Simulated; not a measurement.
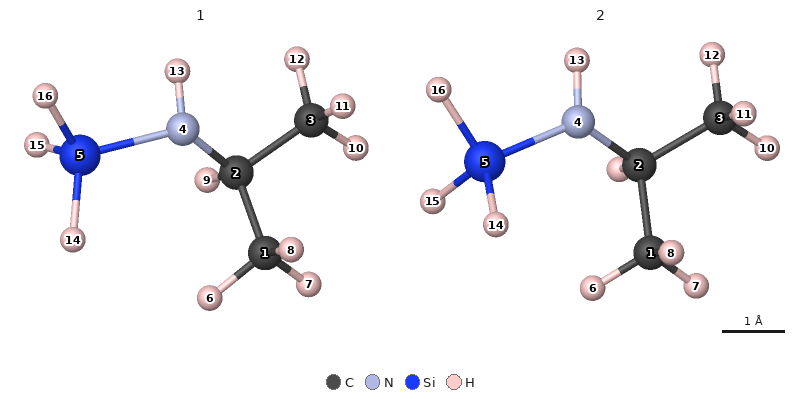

Two geometries of C3H11NSi (coarse preliminary run), drawn at one scale. One is the start of a relaxation, the other its converged end. The picture is a ball-and-stick view, seen at a tilt.

Level of theory: RKS PBE-D4/def2-SVP. (force threshold 0.03 eV/Å; at most 200 steps)

Which one is relaxed?

Answer. Structure 2 is the relaxed one. The start comes from a force field. The largest move after the best rigid fit is that of H15, 0.97 Å. By element the largest moves are H 0.97 Å, C 0.31 Å, N 0.21 Å, Si 0.15 Å. Some distances before and after: C2–N4 1.403 → 1.465 Å, C1–H8 1.049 → 1.110 Å, C1–H6 1.170 → 1.111 Å, N4–H13 0.966 → 1.024 Å. Bond angles that change, for instance: Si5–N4–H13 100.5° → 114.0°, N4–Si5–H15 105.4° → 115.1°, C1–C2–H9 112.3° → 107.2°. Among other motions, groups turn about N4–Si5 by about 20°. The energy falls by 62.2 kJ/mol in 14 geometry steps. The largest force component goes from 3.7 to 0.029 eV/Å.

The run behind this (16 atoms in its input) took 25 s on 4 threads of Intel Xeon Platinum 8259CL. Command: `dft run in.yaml --threads 4 --pin off --events-out ev --progress --plain --max-ram 11315MiB`. The host was shared, so the time is rough. The program was a development build.
